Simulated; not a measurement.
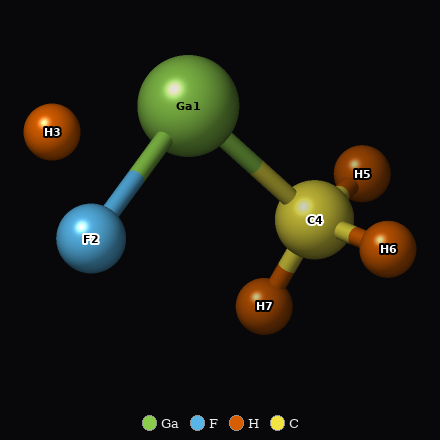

The system is the reacting system CH4FGa (fragments CH₄FGa where the first distance is long, CH₃Ga + FH where the second is long); the picture shows the reference structure. Coordinates scanned: (1) distance F2–H3 (bond that forms); (2) distance Ga1–H3 (bond that breaks). Relaxed at each point: all other coordinates. The scan uses a 13 × 13 grid. Points are written as (first, second). All energies are given in kJ/mol relative to the lowest grid point. Energies and slopes of some neighbouring points disagree (a jump in structure or state, or too coarse a mesh). The reference is spin-restricted, so regions where a bond is pulled apart into radicals lie too high. These are results of RKS PBE-D4/def2-SVP, not measurements.

Its coordinates:

```yaml
atoms:
  - { symbol: Ga, position_ang: [0.1075, -1.1598, 0.1239] }
  - { symbol: F, position_ang: [-1.2377, -0.9169, -1.5157] }
  - { symbol: H, position_ang: [-1.0123, -2.0733, -1.2794] }
  - { symbol: C, position_ang: [0.4884, 0.7585, 0.6160] }
  - { symbol: H, position_ang: [1.0075, 0.8693, 1.5888] }
  - { symbol: H, position_ang: [1.1202, 1.2084, -0.1804] }
  - { symbol: H, position_ang: [-0.4736, 1.3137, 0.6467] }
```

Range: distance F2–H3 (bond that forms) from 0.819 to 2.619 Å; distance Ga1–H3 (bond that breaks) from 1.377 to 3.177 Å.

Q: Predict the map.

A: The lowest grid point is at (2.619 Å, 1.569 Å). It lies at the edge of the scanned range, so the true minimum may lie outside. Some other grid points that lie below all their computed neighbours, which need not make them true minima: (1.011 Å, 2.134 Å) (149 kJ/mol higher). The highest grid point, (0.819 Å, 1.377 Å), lies 429 kJ/mol above the lowest.

```
second ↓, first →  0.819  0.900  1.011  1.137  1.275  1.422  1.576  1.737  1.903  2.075  2.252  2.433  2.619
            3.177    203    158    165    217    290    315    342    362    368    361    353    346    374
            2.991    201    155    162    213    284    348    341    352    353    351    377    361    345
            2.810    199    153    159    209    276    336    372    382    381    366    348    329    310
            2.633    199    152    156    203    266    321    353    362    353    334    312    290    270
            2.461    199    151    153    196    253    303    329    332    318    295    270    246    225
            2.295    202    152    150    188    240    282    301    297    278    251    224    199    178
            2.134    207    155    149    181    225    258    269    258    234    205    176    151    129
            1.980    219    163    151    176    211    234    236    218    189    158    129    103     83
            1.833    238    178    159    175    200    212    205    181    149    116     86     61     43
            1.695    268    202    176    182    195    196    180    151    116     82     53     29     13
            1.569    311    240    204    200    201    192    168    134     98     64     35     13      0
            1.458    369    292    248    232    222    204    173    136     98     64     37     18      7
            1.377    429    347    295    271    252    227    192    153    114     81     55     37     30
```

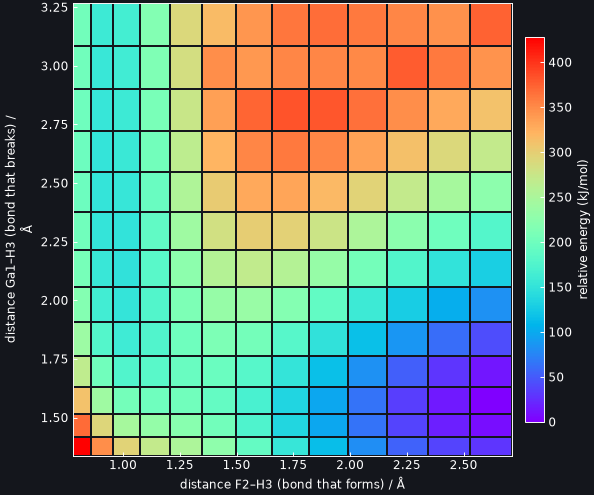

Drawn: one coloured cell a grid point.

Each point was launched as `dft run input.yaml --threads 1 --pin off --max-ram 2560MiB --backend cpu --events-out ev --progress --plain --runs-dir out`. Time for the 169 points that were run: 21 min on 1 thread of Arm Neoverse V1, with other jobs on the host.
